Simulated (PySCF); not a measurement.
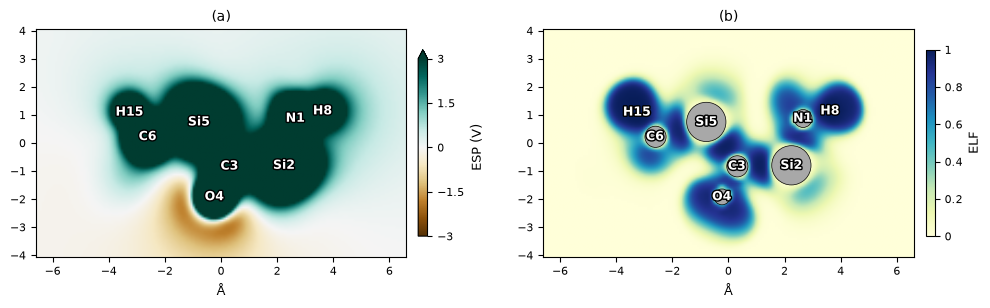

The picture shows: C2H11NOSi3 (SMILES N[SiH2]C(=O)[SiH2]C[SiH3]). (a) molecular electrostatic potential; (b) ELF on the plane of atoms Si2, C3 and Si5. Grey discs cover the atomic cores in the ELF map.

Geometry: GFN2-xTB.

The calculation used PBE0/pcSseg-1, SCF density, gas phase, non-relativistic (PySCF).

```
atom    x (Å)    y (Å)    z (Å)
   N  -3.0517   0.7157  -1.0675
  Si  -2.5237   0.5199   0.5579
   C  -0.7289  -0.1641   0.4225
   O  -0.1389  -0.4126   1.4603
  Si   0.1860  -0.4641  -1.2506
   C   1.9585  -1.0062  -0.8786
  Si   3.0216   0.2947   0.0179
   H  -3.9547   1.1256  -1.2425
   H  -2.8598   0.0008  -1.7504
   H  -2.4996   1.8562   1.1462
   H  -3.2896  -0.4069   1.4027
   H   0.1201   0.7722  -2.0329
   H  -0.5713  -1.5161  -1.9536
   H   1.9259  -1.9022  -0.2583
   H   2.4526  -1.2964  -1.8067
   H   4.3922  -0.2205   0.1346
   H   2.4963   0.5890   1.3455
   H   3.0562   1.5215  -0.7877
```

Read the bonding off the picture.

Answer.
- The plane passes through N, Si, C, O and H nuclei.
- C–O (1.22 Å): the ELF peaks at about 0.85 between the atoms: a multiple bond.
- Si–N (1.72 Å): the ELF peaks at about 0.90 between the atoms (a polar covalent bond).
- C–Si (1.89 Å): the ELF peaks at about 0.95 between the atoms; a shared electron pair.
- N–H (1.01 Å): the ELF climbs to about 1 towards the hydrogen, as it does in any bond to H: a covalent bond by its length.
- C–H (1.09 Å): the ELF climbs to about 1 towards the hydrogen; an ordinary covalent bond to hydrogen.
- The ELF also peaks beside O4, away from the bonds: lone-pair regions.
- Outside the dense part of the molecule the potential is most negative (−1.9 V) near O4.

Time and hardware: the PBE0/pcSseg-1 NMR shielding run behind this (18 atoms in its input) needed 72 s (wall time) on one thread of Intel Xeon at 2.7 GHz, with a peak memory of 0.91 GiB. The host was shared with other jobs.
